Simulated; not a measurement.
# What other settings do to the phonons of MgO(001) slab, 2 layers

Aim: a phonon run on MgO(001) slab, 2 layers at the usual settings, then tests of other inputs against it.

Method: DFT PBEsol, scalar-relativistic, plane waves, PAW; PAW set soft_1.

### 1. Starting point

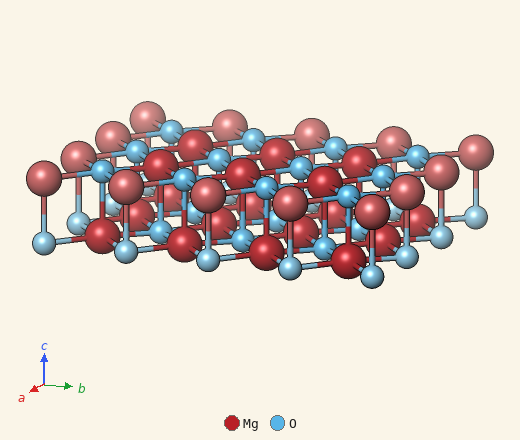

The cell as given, slightly off an axis (magnesium red, oxygen blue). 2×3×1 cells are drawn. Some periodic images of atoms are drawn too.

The cell holds 4 atoms: 2 Mg and 2 O. Its edges and angles: a = 2.877 Å, b = 2.877 Å, c = 28.010 Å, α = 90.0°, β = 90.0°, γ = 90.0°. Vacuum lies along c.

### 2. Zone-centre response

The cell comes from relaxations at this level that are not shown. The zone centre comes first: it holds the modes that light can see, as far as symmetry allows. The response to a homogeneous field gives the Born charges and the dielectric tensor.

The input, input.yaml:

```yaml
crystal:
  lattice:
    - [2.0344611919, 2.0344611919, 0.0]
    - [-2.0344611919, 2.0344611919, 0.0]
    - [0.0, 0.0, 28.01000518]
  atoms:
    - { symbol: Mg, position: [0.0, 0.0, 0.2320661251] }
    - { symbol: Mg, position: [0.5, 0.5, 0.3072054638] }
    - { symbol: O, position: [0.5, 0.5, 0.2302099025] }
    - { symbol: O, position: [0.0, 0.0, 0.3090616865] }
  periodic: [true, true, false]
kpoints:
  mp_grid: { grid: [8, 8, 1] }
hamiltonian:
  xc: pbesol
  pseudopotentials: { kind: paw, paw: { folder: soft_1 }, xc_functional: pbe }
scf:
  occupations: { method: fixed }
output:
  eigenvalues: true
phonons:
  method: dfpt
  dielectric: true
```

On the command line:

```console
> dft run input.yaml --threads 8 --pin off --max-ram 16384MiB --backend cpu --events-out ev --progress --plain --runs-dir out
```

Numbers of over 12 decimals in the logs are rounded to 6 here.

What it wrote:

```text
Warning: phonons.dielectric: true without phonons.rigid_motions: the static dielectric tensor ε⁰ will be withheld (ε∞, Z* and the rows of modes are given); for a crystal or a slab, whose only rigid motions are the translations, set phonons.rigid_motions: translations
Warning: crystal.symmetry: narrowed to the stabiliser of the run's FFT grids — unitary ops 16 → 8. A phonons.method: dfpt run fills in the rows of the dynamical matrix that it does not solve by its symmetry operations, which is exact only for operations that map its FFT grids onto themselves: filled in by any other, the frequencies could depend on the order in which like atoms are typed, or, by more than the grids' own error, on where the crystal sits among the grids' points. Excluded: 8 operations. The run can therefore solve more perturbations, solve them on more k-points, or both, and cost more. [rest of the remark cut]
Engine: dft, aarch64-unknown-linux-gnu
Pseudopotentials: kind: paw
Pseudopotential: Mg, paw, valence charge 10, recommended cutoff 420 eV (normal), soft_1/Mg.paw
Pseudopotential: O, paw, valence charge 6, recommended cutoff 420 eV (normal), soft_1/O.paw
Functional definition: PBEsol
  exchange = pbesol_x
  correlation = pbesol_c
Crystal: 4 atoms, lattice volume = 231.869 Å³
Basis set: ecut = 420 eV, 4521 PW (Γ), exchange–correlation on 40×40×384 points (8 copies of the dense FFT grid, shifted against one another)
Bands: 20, of which v1, the nominal top of the filled ones, is band 16 counted from 1 (15 counted from 0)
Symmetry: 16 space group operations
k-points: 21 of 64 (irreducible under 2 space group operations, time reversal used)
Non-local potential: Mg, projectors of the file, l = 0: 3, l = 1: 2, l = 2: 1
Non-local potential: O, projectors of the file, l = 0: 2, l = 1: 2, l = 2: 1
PAW form: soft (Blöchl's): semilocal exchange-correlation on the pseudo side does not see the compensation charge
PAW frozen core: Mg, regenerated for the run's functional, and the local potential with it (the file was generated under x = pbe(κ = 0.804, μ = 0.219515), c = pbe(β = 0.066725))
PAW frozen core: O, regenerated for the run's functional, and the local potential with it (the file was generated under x = pbe(κ = 0.804, μ = 0.219515), c = pbe(β = 0.066725))
PAW one-centre angular grid: Mg, 110 points (default); XC on 64 Gauss nodes
PAW one-centre angular grid: O, 110 points (default); XC on 64 Gauss nodes
Initial density: superposition of atomic densities (neutral atoms: chi_scale 0, normalization atom)
Initial wavefunctions: pseudopotential atomic-orbital guess
Functional: x = pbesol(κ = 0.804, μ = 0.123457), c = pbesol(β = 0.046)
SCF iter   1: F=—  HF=-4955.006457 eV  |F-HF|=—  |Δ(HF+E_count)|=         —  Δρ=6.91e-2  dr2=1.35e1  ethr=3.10e-3  ⟨swp⟩=8.1  Hψ=2447  notcnv=0  defer=31
preconditioner: auto → none  [insulator: Δε(μ)=7.272 eV  Ē_g=16.340 eV  n_scr=16 (ndim 8)  ℏωp=9.8 eV  f_vac=0.758  ε∞_Penn≈1.4]
SCF iter   2: F=—  HF=-4951.695175 eV  |F-HF|=—  |Δ(HF+E_count)|=    3.31e0  Δρ=5.20e-2  dr2=3.52e0  ethr=3.10e-3  ⟨swp⟩=5.8  Hψ=1418  notcnv=0  defer=39
SCF iter   3: F=—  HF=-4950.811072 eV  |F-HF|=—  |Δ(HF+E_count)|=   8.84e-1  Δρ=9.94e-3  dr2=2.20e-1  ethr=3.10e-3  ⟨swp⟩=2.9  Hψ=887  notcnv=0  defer=40
SCF iter   4: F=—  HF=-4950.772225 eV  |F-HF|=—  |Δ(HF+E_count)|=   3.88e-2  Δρ=2.83e-3  dr2=3.92e-2  ethr=6.88e-4  ⟨swp⟩=4.1  Hψ=880  notcnv=0  defer=42
SCF iter   5: F=—  HF=-4950.762350 eV  |F-HF|=—  |Δ(HF+E_count)|=   9.87e-3  Δρ=1.59e-3  dr2=7.86e-3  ethr=1.23e-4  ⟨swp⟩=2.8  Hψ=722  notcnv=0  defer=42
SCF iter   6: F=—  HF=-4950.760545 eV  |F-HF|=—  |Δ(HF+E_count)|=   1.80e-3  Δρ=3.72e-4  dr2=6.99e-4  ethr=2.46e-5  ⟨swp⟩=2.7  Hψ=660  notcnv=0  defer=42
SCF iter   7: F=—  HF=-4950.760381 eV  |F-HF|=—  |Δ(HF+E_count)|=   1.64e-4  Δρ=3.69e-5  dr2=4.56e-6  ethr=2.19e-6  ⟨swp⟩=2.7  Hψ=714  notcnv=0  defer=42
SCF iter   8: F=—  HF=-4950.760381 eV  |F-HF|=—  |Δ(HF+E_count)|=   7.07e-8  Δρ=1.19e-5  dr2=5.05e-7  ethr=1.42e-8  ⟨swp⟩=3.2  Hψ=849  notcnv=0  defer=42
SCF iter   9: F=—  HF=-4950.760388 eV  |F-HF|=—  |Δ(HF+E_count)|=   7.35e-6  Δρ=2.53e-6  dr2=8.17e-9  ethr=1.58e-9  ⟨swp⟩=3.2  Hψ=704  notcnv=0  defer=42
SCF iter  10: F=—  HF=-4950.760388 eV  |F-HF|=—  |Δ(HF+E_count)|=   2.11e-9  Δρ=5.95e-7  dr2=5.34e-10  ethr=2.55e-11  ⟨swp⟩=2.9  Hψ=831  notcnv=0  defer=42
SCF iter  11: F=-4950.760388 eV  HF=-4950.760388 eV  |F-HF|=6.00e-11  |Δ(HF+E_count)|=  1.06e-10  Δρ=5.51e-8  dr2=5.04e-12  ethr=1.00e-12  ⟨swp⟩=20.1  Hψ=4180  notcnv=0
SCF 1 converged in 11 iterations: F = -4950.760388 eV  dr2 = 5.04e-12
  greatest PAW one-centre occupation: 1.000 electrons in one spin orbital (limit 2), on the Mg atom at site 1 (counted from 0), in its partial waves of l = 0
DFPT response loops at Γ: preconditioner auto → none (the input reference at scf.mixing.eps_inf says where Resta's filter doesn't serve); β = 0.50; Broyden in place of MSR1
── the response to a field inside a basis, on 8×8×1 k-points: an SCF that follows is theirs, and a resumed run solves both again ──
Bands: 17, of which v1, the nominal top of the filled ones, is band 16 counted from 1 (15 counted from 0)
k-points: 10 of 64 (irreducible under 8 space group operations)
Initial density: handed on by an earlier stage of this run
Initial wavefunctions: pseudopotential atomic-orbital guess (no wavefunctions were taken with the density)
Eigensolver: Dense (10 Hₖ)
SCF iter   1: F=—  HF=-4950.757125 eV  |F-HF|=—  |Δ(HF+E_count)|=         —  Δρ=1.27e-4  dr2=8.82e-6  ethr=1.00e-1
preconditioner: auto → none  [insulator: Δε(μ)=3.962 eV  Ē_g=11.537 eV  n_scr=16 (ndim 8)  ℏωp=9.8 eV  f_vac=0.791  ε∞_Penn≈1.7]
SCF iter   2: F=—  HF=-4950.757126 eV  |F-HF|=—  |Δ(HF+E_count)|=   7.37e-7  Δρ=4.89e-5  dr2=2.82e-6  ethr=2.75e-8
SCF iter   3: F=—  HF=-4950.757126 eV  |F-HF|=—  |Δ(HF+E_count)|=   4.16e-7  Δρ=3.12e-5  dr2=7.40e-7  ethr=8.80e-9
SCF iter   4: F=-4950.757126 eV  HF=-4950.757126 eV  |F-HF|=4.41e-9  |Δ(HF+E_count)|=   3.58e-8  Δρ=2.35e-6  dr2=5.71e-9  ethr=2.31e-9
SCF 1 converged in 4 iterations: F = -4950.757126 eV  dr2 = 5.71e-9
DFPT response loops at Γ: mixed as the last ones told, above
SCF converged after 11 iterations
Free energy (F): -4950.760388 eV
Harris-Foulkes:  -4950.760388 eV  (|F-HF|=6.00e-11)
Internal energy: -4950.760388 eV  (E = F + TS)
E sigma→0 (E₀):  -4950.760388 eV
Fermi energy:    -5.278123 eV
--- Per-component energies (eV) ---
  E_band       = -1004.012511
  E_kinetic    = 483.719067
  E_local      = -67243.676470  (includes V_loc(G=0)·N_el)
  E_nonlocal   = 495.455121
  E_hartree    = 32841.800924
  E_xc         = -197.688676
  E_vxc        = -254.530492  (∫ρ·V_xc dr)
  E_paw        = -892.361612  (= ΣΔE_a)
  E_vpaw       = -168.582881  (= ΣTr[D̂ρ^β])
  E_aug_tail   = 0.001404  (compensation charges beyond the density's cutoff)
  E_ewald      = 29561.801554
  E_core_change = 0.188300  (= ΣΔE_core)
  E_smearing   = -0.000000  (= −TS)
  E_closure    = 0.000000  (closes the sum)
  Σ components = -4950.760388   (vs F -4950.760388, Δ=0.00e0)
--- Band table (eV; the first three rows and the last of 21) ---
  k-point 0: bands = [... 12 lower, -5.8577, -5.8577, -5.2781, -5.2781, -1.6661 (-1.6662°), -0.7954 (-0.7960°), 0.2427, 0.4488]
  k-point 1: bands = [... 12 lower, -5.9055, -5.8316, -5.8194, -5.2947, -1.2177 (-1.2177°), -0.5896 (-0.5900°), 0.5562, 0.7154]
  k-point 2: bands = [... 12 lower, -6.8471, -5.7584, -5.7433, -5.3447, -0.2281 (-0.2282°), -0.0089 (-0.0090°), 1.4460, 1.5090]
  k-point 20: bands = [... 12 lower, -7.3508, -7.3508, -5.8680, -5.8680, 4.0654, 4.0654, 4.7362, 4.7362]
  ° read free of the cell's end (the report's vacuum.weakly_bound_levels)
--- Phonons (Γ-DFPT): 8 representative perturbations + reference, on 21 of 64 k-points (Σ response iterations 34) ---
  ASR residual: 4.382e-4 → 0.000e0 eV/Å²; symmetrization residual: 5.019e-6 eV/Å²
  The last average, over the group as it would stand without the narrowing to the FFT grids, took up to 1.398e-5 eV/Å² of the zone centre's force constants
  ASR residual per site (eV/Å²): 3.48e-4 4.38e-4 1.92e-4 1.27e-4
  Γ frequencies (cm⁻¹): 0.00 0.00 0.00 215.34 215.34 288.26 471.40 488.54 488.54 504.66 504.66 550.52
  ε∞ (high-frequency dielectric tensor):
        1.411830     0.000000     0.000000
        0.000000     1.411830     0.000000
        0.000000     0.000000     1.140611
  α∞ (the layer's polarisability for a field applied outside it; Å, Gaussian; ε∞ is over the cell's 28.010 Å):
        0.917954     0.000000     0.000000
        0.000000     0.917954     0.000000
        0.000000     0.000000     0.313418
  ε⁰ (static dielectric tensor): not given — the deck does not say what the cell's rigid motions are, and on a molecule in a box or a wire the rigid rotations would enter the sum over the modes at Γ. For a crystal or a slab, whose only rigid motions are the translations, set phonons.rigid_motions: translations.
  Born effective charges Z* (e; rows j = field, columns β = displacement):
    site 0:
         1.99535   -0.00000   -0.00000
         0.00000    1.99535    0.00000
         0.00000   -0.00000    0.51148
    site 1:
         1.99535   -0.00000    0.00000
        -0.00000    1.99535   -0.00000
        -0.00000   -0.00000    0.51148
    site 2:
        -1.99535    0.00000    0.00000
        -0.00000   -1.99535    0.00000
        -0.00000    0.00000   -0.51148
    site 3:
        -1.99535   -0.00000   -0.00000
        -0.00000   -1.99535   -0.00000
         0.00000    0.00000   -0.51148
  Z* charge neutrality: 3.426e-3 e pre-enforcement
  solved inside a basis spanned on kpoints, on 8×8×1 k-points, its susceptibility summed on 12×12×1: ε∞ is read to err by 2.1e-3, Z* by 1.6e-2 e (field_mesh: kpoints solves on kpoints); Z* is corrected for what the basis lacks
  optical modes at Γ without the LO–TO term, one row a degenerate level:
      ω (cm⁻¹)  modes    IR ((D/Å)²/amu)
        215.34      2             0.0000
        288.26      1             0.0000
        471.40      1             0.0000
        488.54      2            38.0821
        504.66      2             0.0000
        550.52      1             1.2511
```

Run time: 22 s. Hardware: 8 threads of Arm Neoverse V2, shared host; peak memory 0.88 GiB; 2.4 min of CPU time.

In the SCF lines HF is the Harris–Foulkes energy and dr2 the Hartree energy of the density residual, in eV; the loop may stop once dr2 is under the threshold and the program's other checks hold. Hψ counts applications of the Hamiltonian.

This step gave:

```yaml
gap_on_the_k_mesh: 3.612 eV
sum_rule_residual_before_enforcement: 4.38e-4 eV/Å²
miss_of_the_charge_sum_rule: 0.003426 e
estimated_error_of_the_dielectric_tensor: 0.002067
estimated_error_of_the_born_charges: 0.01564 e
point_group: 4/mmm
area_per_atom: 2.07 Å²
highest_optical_mode_at_the_zone_centre_no_lo_to_term: 550.5 cm⁻¹
lowest_optical_zone_centre_mode: 215.3 cm⁻¹
largest_born_charge_third_of_the_trace: 1.501 e
```

Without the LO-TO term. Patterns of degenerate modes are one choice out of their space. The modes at Γ (shares of kinetic energy by element, %):

| mode | frequency (cm⁻¹) | symmetry | Mg % | O % |
| --- | --- | --- | --- | --- |
| 1 | 0.0 | acoustic | 60 | 40 |
| 2 | 0.0 | acoustic | 60 | 40 |
| 3 | 0.0 | acoustic | 60 | 40 |
| 4 | 215.3 | Eg | 66 | 34 |
| 5 | 215.3 | Eg | 66 | 34 |
| 6 | 288.3 | A1g | 72 | 28 |
| 7 | 471.4 | A1g | 28 | 72 |
| 8 | 488.5 | Eu | 40 | 60 |
| 9 | 488.5 | Eu | 40 | 60 |
| 10 | 504.7 | Eg | 34 | 66 |
| 11 | 504.7 | Eg | 34 | 66 |
| 12 | 550.5 | A2u | 40 | 60 |

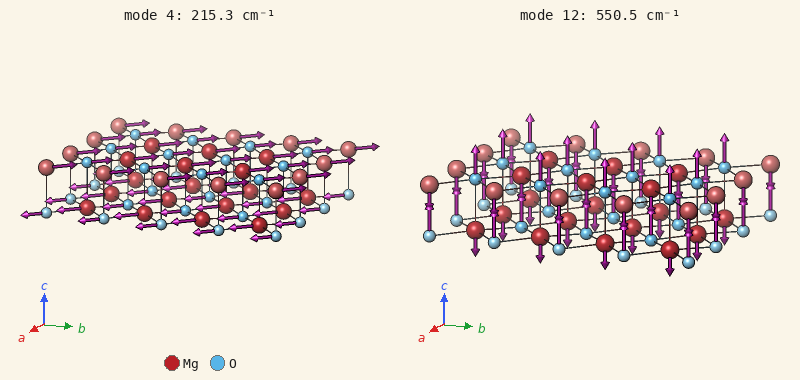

Displacement patterns of modes 4 and 12 at Γ; arrows are exaggerated. 2×3×1 cells are drawn. Some periodic images of atoms are drawn too.

Before it was imposed, the acoustic sum rule was missed by 4.4e-4 eV/Å² and the charge sum rule by 0.0034 e. Small misses are needed for a sound result but don't prove that mesh and cutoff are converged. The lowest optical mode is real, 215 cm⁻¹.

### 3. Response at finite wavevector

Stability and thermal properties need the whole zone. Linear response on a 4×4×1 q mesh gives force constants as far as a supercell of that size would, and the tensors from the zone-centre run are typed in so that the long-range dipole term is interpolated apart.

input.yaml, the sections that differ from step 2:

```yaml
phonons:
  method: dfpt
  qmesh: [4, 4, 1]
  temperatures: { t_max: 1000, t_step: 50 }
  qpath:
    path: [[0.0, 0.0, 0.0], [0.0, 0.5, 0.0], [0.5, 0.5, 0.0], [0.0, 0.0, 0.0]]
    npoints: 10
  isolated: true
  non_analytic_term:
    high_frequency_dielectric_tensor: [[1.4118, 0.0, 0.0], [0.0, 1.4118, 0.0], [0.0, 0.0, 1.1406]]
    born_effective_charges:
      - { species: Mg, tensor: [[1.9954, 0.0, 0.0], [0.0, 1.9954, 0.0], [0.0, 0.0, 0.5115]] }
      - { species: Mg, tensor: [[1.9954, 0.0, 0.0], [0.0, 1.9954, 0.0], [0.0, 0.0, 0.5115]] }
      - { species: O, tensor: [[-1.9954, 0.0, 0.0], [0.0, -1.9954, 0.0], [0.0, 0.0, -0.5115]] }
      - { species: O, tensor: [[-1.9954, 0.0, 0.0], [0.0, -1.9954, 0.0], [0.0, 0.0, -0.5115]] }
    source: "zone-centre run at this cell"
# crystal, kpoints, hamiltonian, scf, output: as in step 2
```

What it wrote:

```text
Warning: phonons: the dynamical matrix that this run interpolates holds no multipole term above the dipole-dipole one, and a site of this crystal is no centre of inversion, so its interpolated transverse optical and acoustic branches and sound speeds can stay off near Gamma, and the density of states and the thermodynamics with them. What a run solves at a wave vector of phonons.qpoints, Gamma apart, where the deck admits one, is free of this, and under fd what a larger phonons.supercell samples
[...]
Crystal: 4 atoms, lattice volume = 231.869 Å³
Basis set: ecut = 420 eV, 4521 PW (Γ), exchange–correlation on 40×40×384 points (8 copies of the dense FFT grid, shifted against one another)
Bands: 20, of which v1, the nominal top of the filled ones, is band 16 counted from 1 (15 counted from 0)
Symmetry: 16 space group operations
k-points: 15 of 64 (irreducible under 8 space group operations)
[...]
SCF iter   1: F=—  HF=-4955.006042 eV  |F-HF|=—  |Δ(HF+E_count)|=         —  Δρ=6.90e-2  dr2=1.35e1  ethr=3.10e-3  ⟨swp⟩=8.3  Hψ=1758  notcnv=0  defer=21
[...]
SCF iter  12: F=-4950.760388 eV  HF=-4950.760388 eV  |F-HF|=2.18e-11  |Δ(HF+E_count)|=  6.09e-11  Δρ=2.07e-8  dr2=1.15e-12  ethr=1.00e-12  ⟨swp⟩=17.5  Hψ=2610  notcnv=0
SCF 1 converged in 12 iterations: F = -4950.760388 eV  dr2 = 1.15e-12
[...]
NSCF: frozen V_eff on 15 k-points
[...]
DFPT response loops at q = (0, 0, 0) (fractional): preconditioner auto → none (the input reference at scf.mixing.eps_inf says where Resta's filter doesn't serve); β = 0.50; Broyden in place of MSR1
[...]
SCF converged after 12 iterations
Free energy (F): -4950.760388 eV
[...]
Internal energy: -4950.760388 eV  (E = F + TS)
E sigma→0 (E₀):  -4950.760388 eV
Fermi energy:    -5.278123 eV
[...]
--- Band table (eV; the first three rows and the last of 15) ---
  k-point 0: bands = [... 12 lower, -5.8577, -5.8577, -5.2781, -5.2781, -1.6662 (-1.6662°), -0.7954 (-0.7960°), 0.2427, 0.4488]
  k-point 1: bands = [... 12 lower, -5.9055, -5.8316, -5.8194, -5.2947, -1.2177 (-1.2177°), -0.5896 (-0.5900°), 0.5562, 0.7154]
  k-point 2: bands = [... 12 lower, -6.8471, -5.7584, -5.7433, -5.3447, -0.2281 (-0.2282°), -0.0089 (-0.0090°), 1.4460, 1.5090]
  k-point 14: bands = [... 12 lower, -7.3508, -7.3508, -5.8680, -5.8680, 4.0654, 4.0654, 4.7362, 4.7362]
  ° read free of the cell's end (the report's vacuum.weakly_bound_levels)
--- Phonons (Γ-DFPT): 8 representative perturbations + reference (Σ response iterations 29) ---
  ASR residual: 3.559e-4 → 0.000e0 eV/Å²; symmetrization residual: 3.531e-6 eV/Å²
[...]
ASR residual per site (eV/Å²): 2.67e-4 3.56e-4 2.14e-4 1.48e-4
[...]
--- Phonons (arbitrary-q DFPT): 6 irreducible q on the 4×4×1 mesh ---
  q = [0.0000, 0.0000, 0.0000] (star 1, of the zone-centre solve; hermiticity 6.53e-7, symmetrization 6.96e-13, taken by the last average 1.34e-6): -0.00 -0.00 0.00 215.34 215.34 288.26 471.40 488.54 488.54 504.66 504.66 550.52
  q = [0.0000, 0.2500, 0.0000] (star 4, 8 solved perturbations in 416 linear systems a pass and spin channel, the states on 64 of 64 k-point pairs; hermiticity 3.82e-7, symmetrization 6.67e-11, taken by the last average 1.08e-6): 115.37 173.48 253.91 258.89 328.66 337.81 411.43 412.30 456.13 464.60 595.94 677.57
[...]
q = [0.2500, 0.2500, 0.0000] (star 4, 12 solved perturbations on 36 of 64 k-point pairs; hermiticity 4.04e-7, symmetrization 8.57e-11, taken by the last average 9.16e-7): 150.32 258.16 260.91 295.32 348.93 368.40 387.40 411.81 524.12 538.07 547.20 611.52
[...]
sum rule: each row above includes the acoustic sum rule's correction from the zone centre's row sums; it moved no ω² by more than (2.00 cm⁻¹)²
  mesh force constants: q→R imaginary residual 1.75e-18; ASR residual 3.559e-4 → 0.000e0 eV/Å²; symmetrization residual 5.329e-15 eV/Å²
  interpolated dispersion: 31 rows × 12 modes
  density of states and harmonic sums: on the 24×24×1 q-mesh, interpolated from the force constants of a 4×4×1 supercell (with the dipole–dipole term of supplied tensors)
  largest difference from the sums on the solved wave vectors: F 4.12e-2 eV, S 5.70e-5 and C_V 1.56e-5 eV/K
  zero-point energy: 0.288006 eV/cell   skipped modes (ω ≤ 0): 3   left out of the sums: 4.34e-4 of the cell's modes: C_V's classical limit lies that fraction below 3 k_B per atom; for a crystal, a wire or a layer, F and S can be off by more, and a phonons.interpolated_qmesh denser along its periods is the remedy for the sampling
```

Elapsed: 2 min, on 8 threads; peak memory 1.2 GiB.

Numbers from this step:

- sum-rule residual before enforcement: 3.56e-4 eV/Å²
- lowest frequency on the path: 0 cm⁻¹
- highest frequency on the path or at a solved wavevector: 680.8 cm⁻¹
- mean frequency: 386.6 cm⁻¹
- lowest mode on the q mesh (acoustic modes at Γ apart): 115.4 cm⁻¹
- zero-point energy per atom: 72 meV
- heat capacity at 300 K: 18.59 J/(mol atoms K)
- vibrational entropy at 300 K: 15.27 J/(mol atoms K)

Frequencies (cm⁻¹) solved at each irreducible wavevector; negative means imaginary. Frequencies by wavevector, by row:

| q in reciprocal lattice units | star | mode 1 | mode 2 | mode 3 | mode 4 | mode 10 | mode 11 | mode 12 |
| --- | --- | --- | --- | --- | --- | --- | --- | --- |
| 0 0 0 | 1 | 0 | 0 | 0 | 215.3 | 504.7 | 504.7 | 550.5 |
| 0 0.25 0 | 4 | 115.4 | 173.5 | 253.9 | 258.9 | 464.6 | 595.9 | 677.6 |
| 0 -0.5 0 | 2 | 254 | 254 | 298.7 | 298.7 | 513.7 | 599.2 | 599.2 |
| 0.25 0.25 0 | 4 | 150.3 | 258.2 | 260.9 | 295.3 | 538.1 | 547.2 | 611.5 |
| 0.25 -0.5 0 | 4 | 238.5 | 238.5 | 277.4 | 277.4 | 506.2 | 580.5 | 580.5 |
| -0.5 -0.5 0 | 1 | 227.8 | 227.8 | 271.7 | 271.7 | 558 | 586.2 | 586.2 |

Symmetry leaves 6 wavevectors to solve. The lowest mode among them, the acoustic zeros apart, lies at q = (0, 0.25, 0) and is real, 115 cm⁻¹.

(Part 1 of 2 ends here.)

[Logs are printed without paths, hosts, clocks, repeated set-up lines and the standing remarks that a program may print on its own settings, such as how far it seeks lower states.]

[Hosts, paths, dates, database ids (printed as entryN), source tags and the programs' standing remarks are cut or masked in the printed files.]
